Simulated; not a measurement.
## Atomic calculation, with input and output: Mt⁺

System: the Mt⁺ ion in the configuration [Rn] 5f14 6d5 7s2 7p1 (6d3/2: 4, 6d5/2: 1, 7p1/2: 1).
Method: Dirac Kohn-Sham, BLYP, spin-unpolarised, spherical densities, finite nucleus (the in-house radial solver).

Input file:
```
Z 109
configuration [Rn] 5f14 6d4 6d1 7s2 7p1 7p0
relativity Dirac
functional b88,lyp
spin unpolarised
j_filling energy
nucleus finite rms 6.0196 fm
c 137.035999084
```

Energies in input and log are in hartree, lengths in bohr (the nuclear radius in fm).

The program's output:
```
1s1/2   1   2.0000       -6534.26715588
2s1/2   1   2.0000       -1310.18317026
2p1/2   1   2.0000       -1275.18565189
2p3/2   1   4.0000        -933.49640321
3s1/2   1   2.0000        -348.38015062
3p1/2   1   2.0000        -331.32448098
3p3/2   1   4.0000        -249.24758399
3d3/2   1   4.0000        -222.39379107
3d5/2   1   6.0000        -207.88224952
4s1/2   1   2.0000         -98.01770867
4p1/2   1   2.0000         -89.74081857
4p3/2   1   4.0000         -66.62543007
4d3/2   1   4.0000         -53.68076111
4d5/2   1   6.0000         -49.83877743
4f5/2   1   6.0000         -32.81764358
4f7/2   1   8.0000         -31.70072926
5s1/2   1   2.0000         -24.85375384
5p1/2   1   2.0000         -21.21664869
5p3/2   1   4.0000         -14.75389332
5d3/2   1   4.0000          -9.44409031
5d5/2   1   6.0000          -8.51540408
5f5/2   1   6.0000          -2.35945993
5f7/2   1   8.0000          -2.17868547
6s1/2   1   2.0000          -4.53307225
6p1/2   1   2.0000          -3.28682919
6p3/2   1   4.0000          -2.04670989
6d3/2   1   4.0000          -0.67203556
6d5/2   1   1.0000          -0.57918380
7s1/2   1   2.0000          -0.63980818
7p1/2   1   1.0000          -0.38905471
7p3/2   1   0.0000          -0.27105859
Etot -43951.55718752382
Ekin 60899.18412020759
Encl -119966.80429702422
Eh 15782.32835243004
Exc -666.2653631372254
err 1.6812812802454344e-08
it 14
```

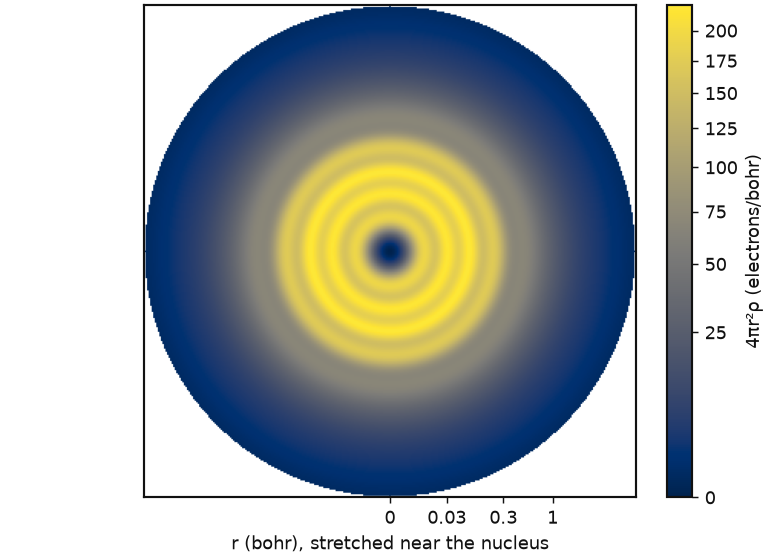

*The radial density 4πr²ρ as a disc about the nucleus, with the radius drawn as r to the power 0.3.*

There are 5 maxima, at r = 0.00602, 0.0323, 0.0929, 0.220 and 0.506 bohr, parted by minima at 0.0141, 0.0566, 0.160 and 0.439 bohr, inside which lie 2.2, 10.6, 30.3 and 63.7 electrons. The outermost maximum rises little above the minimum before it. The configuration has 7 principal shells, so not every shell has a maximum of its own.

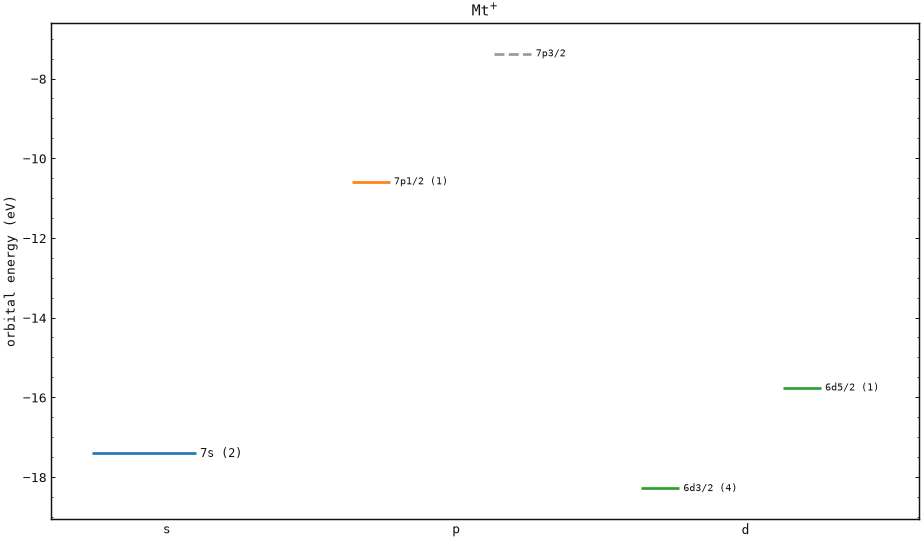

*The outer levels are drawn by angular momentum (occupations in brackets, the lower j at the left of each column, empty levels dashed).*

The highest occupied level is 7p1/2 at −10.6 eV. From the top down the occupied levels run 7p1/2 (−10.6 eV), 6d5/2 (−15.8 eV), 7s (−17.4 eV), 6d3/2 (−18.3 eV). The lowest empty level drawn is 7p3/2 at −7.38 eV. Spin-orbit splittings: 7p 3.21 eV, 6d 2.53 eV.

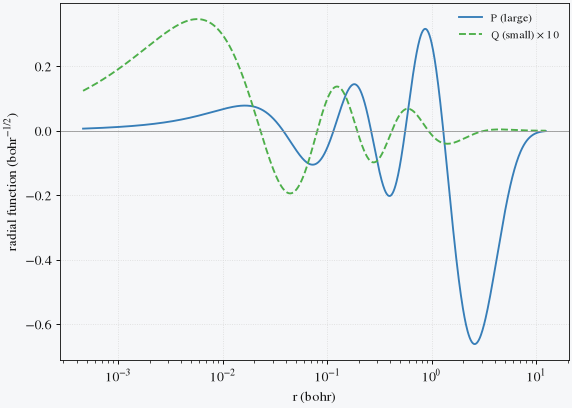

*The large and small radial components of the 7p1/2 spinor.*

The spinor has κ = 1: the large component has l = 1 and 5 radial nodes (r = 0.0378, 0.115, 0.263, 0.557 and 1.29 bohr), the small one has l = 0. The small component carries 0.0069 % of the norm; ⟨r⟩ = 3.02 bohr and the eigenvalue is −10.6 eV.

Results in brief:

| quantity | value |
| --- | --- |
| outcome | converged |
| total energy | −43951.5572 hartree |
| kinetic energy | 60899.1841 hartree |
| electron–nucleus energy | −119966.8043 hartree |
| Hartree energy | 15782.3284 hartree |
| exchange–correlation energy | −666.265363 hartree |
| radius at density 0.001 e/bohr³ | 4.43 bohr |
| SCF iterations | 14 |
| hardware | 1 CPU thread, shared host |

Cost: the run behind this needed 0.23 s on one thread (processor not recorded).
